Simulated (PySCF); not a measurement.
**Cd³⁺: spin, charge, geometry and surroundings**

One physical setting of the base script is moved in each run, with the edits that it forces.

The runs use PySCF 2.14.0; method and basis as typed in the scripts.

4 further runs of the same task are left out: 1 for a known fault of the program, 3 that didn't finish.

## (1) The atom

Cd³⁺: 1 atom, charge 3, spin multiplicity 2.

## (2) Base script

File input.py:

```python
from pyscf import gto, scf, mp

mol = gto.M(
    atom='Cd 0 0 0',
    basis='x2c-svpall',
    charge=3,
    spin=1,
    verbose=3,
)
mf = scf.UHF(mol)
mf = mf.sfx2c1e()
mf.kernel()
mp.MP2(mf, frozen=14).kernel()
mf.dip_moment()
print('orbital energies (hartree):', [e[max(0, n-3):n+3].round(4) for e, n in zip(mf.mo_energy, mol.nelec)])
```

Run with:

```
$ OMP_NUM_THREADS=1 python input.py
```

Its log is not repeated here.

In short: E(SCF) = -5588.709770 Eh, E(MP2) − E(SCF) = -0.35849 Eh, ⟨S²⟩ = 0.751.

## (3) Charge +2 (singlet)

Edit 1 changes charge: 3 → 2; spin (2S): 1 → 0.

input.py, as its differences from that of step 2:

```diff
@@ -5,4 +5,4 @@
     basis='x2c-svpall',
-    charge=3,
-    spin=1,
+    charge=2,
+    spin=0,
     verbose=3,
```

Run with:

```
$ OMP_NUM_THREADS=1 python input.py
```

Log:

```text
converged SCF energy = -5590.03189039045  <S^2> = 0  2S+1 = 1
E(UMP2) = -5590.43898568158  E_corr = -0.407095291124735
E(SCS-UMP2) = -5590.39632458766  E_corr = -0.364434197206723
Dipole moment(X, Y, Z, Debye): -0.00000, -0.00000,  0.00000
orbital energies (hartree): [array([-1.3996, -1.3996, -1.3996, -0.5671, -0.3804, -0.3804]), array([-1.3996, -1.3996, -1.3996, -0.5671, -0.3804, -0.3804])]
```

Wall time 1.9 s (1 thread of Arm Neoverse V1, shared host).

Result: E(SCF) = -5590.031890 Eh (-35.9767 eV from the base), E(MP2) − E(SCF) = -0.40710 Eh.

## (4) Charge +2 (triplet)

Edit 2 changes charge: 3 → 2; spin (2S): 1 → 2.

input.py, as its differences from that of step 2:

```diff
@@ -5,4 +5,4 @@
     basis='x2c-svpall',
-    charge=3,
-    spin=1,
+    charge=2,
+    spin=2,
     verbose=3,
```

Run with:

```
$ OMP_NUM_THREADS=1 python input.py
```

Log:

```text
WARN: HOMO -0.275344799368524 >= LUMO -0.697884834713127

WARN: HOMO -0.983194155091067 >= LUMO -1.091472109614

converged SCF energy = -5589.65902504592  <S^2> = 2.0012776  2S+1 = 3.0008516
E(UMP2) = -5590.04512202918  E_corr = -0.386096983262797
E(SCS-UMP2) = -5590.0049426314  E_corr = -0.345917585475523
Dipole moment(X, Y, Z, Debye): -0.00000,  0.00000,  0.00000
orbital energies (hartree): [array([-1.6022, -1.598 , -0.9533, -0.478 , -0.4711, -0.4597]), array([-1.5767, -1.5567, -1.5498, -0.8656, -0.6033, -0.4022])]
```

Run time: 1.8 s. Hardware: 1 thread of Arm Neoverse V1, shared host.

Result: E(SCF) = -5589.659025 Eh (-25.8305 eV from the base), E(MP2) − E(SCF) = -0.38610 Eh, ⟨S²⟩ = 2.001.

## (5) Electric field 0.05 a.u.

Edit 3 changes electric field: none → 0.05 a.u.

input.py, as its differences from that of step 2:

```diff
@@ -11,2 +11,7 @@
 mf = mf.sfx2c1e()
+field = 0.05  # electric field along z, atomic units
+h = mf.get_hcore() + field*mol.intor('int1e_r')[2]
+mf.get_hcore = lambda *args: h
+e_nuc = mol.energy_nuc() - field*mol.atom_charges() @ mol.atom_coords()[:, 2]
+mf.energy_nuc = lambda *args: e_nuc
 mf.kernel()
```

Run with:

```
$ OMP_NUM_THREADS=1 python input.py
```

Log:

```text
WARN: HOMO -0.697990565542539 >= LUMO -0.697990565542539

converged SCF energy = -5588.71283243438  <S^2> = 0.75130135  2S+1 = 2.0013009
E(UMP2) = -5589.07140025094  E_corr = -0.358567816557146
E(SCS-UMP2) = -5589.03621672633  E_corr = -0.323384291944699
Dipole moment(X, Y, Z, Debye):  0.00000,  0.00000,  0.31151
orbital energies (hartree): [array([-1.9917, -1.9917, -1.9821, -0.9652, -0.7255, -0.7255]), array([-1.9565, -1.9565, -1.9405, -1.2535, -0.9568, -0.7175])]
```

Wall time 1.8 s (1 thread of Arm Neoverse V1, shared host).

Outcome: E(SCF) = -5588.712832 Eh, E(MP2) − E(SCF) = -0.35857 Eh, ⟨S²⟩ = 0.751.

## (6) Charge +4 (singlet)

Edit 4 changes charge: 3 → 4; spin (2S): 1 → 0.

input.py, as its differences from that of step 2:

```diff
@@ -5,4 +5,4 @@
     basis='x2c-svpall',
-    charge=3,
-    spin=1,
+    charge=4,
+    spin=0,
     verbose=3,
```

Run with:

```
$ OMP_NUM_THREADS=1 python input.py
```

Log:

```text
WARN: HOMO -0.697884834713439 >= LUMO -0.697884834713127

converged SCF energy = -5586.71156401735  <S^2> = -1.0658141e-14  2S+1 = 1
E(UMP2) = -5587.04215871075  E_corr = -0.330594693403183
E(SCS-UMP2) = -5587.01667126514  E_corr = -0.305107247786082
Dipole moment(X, Y, Z, Debye): -0.00000,  0.00000,  0.00000
orbital energies (hartree): [array([-2.594 , -2.594 , -2.5673, -1.9361, -1.3353, -1.077 ]), array([-2.594 , -2.594 , -2.5673, -1.9361, -1.3353, -1.077 ])]
```

Wall time 2 s (1 thread of Arm Neoverse V1, shared host).

This run: E(SCF) = -5586.711564 Eh (+54.3740 eV from the base), E(MP2) − E(SCF) = -0.33059 Eh.

## (7) Comparison

```csv
run,E(SCF) (hartree),from base (eV),"gap, α spin (eV)",after the SCF
base,-5588.709770,0,28.19,"MP2 correlation -9.755 eV, core frozen"
charge +2 (singlet),-5590.031890,-35.9767,22.65,"MP2 correlation -11.078 eV, core frozen"
charge +2 (triplet),-5589.659025,-25.8305,12.93,"MP2 correlation -10.506 eV, core frozen"
electric field 0.05 a.u.,-5588.712832,not comparable,27.67,"MP2 correlation -9.757 eV, core frozen"
charge +4 (singlet),-5586.711564,+54.3740,17.18,"MP2 correlation -8.996 eV, core frozen"
```

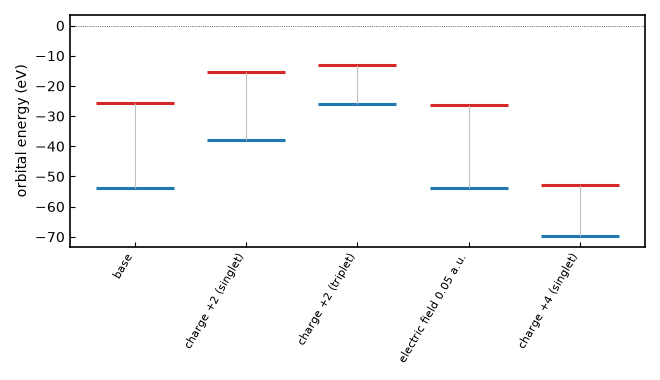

Highest filled (blue) and lowest empty (red) level of each run. Open-shell runs show the α spin alone.

At the SCF level, adding an electron (to the singlet) releases 35.98 eV at fixed geometry. At the SCF level, adding an electron (to the triplet) releases 25.83 eV at fixed geometry. At the SCF level, going to the singlet with one electron fewer costs 54.37 eV at fixed geometry.
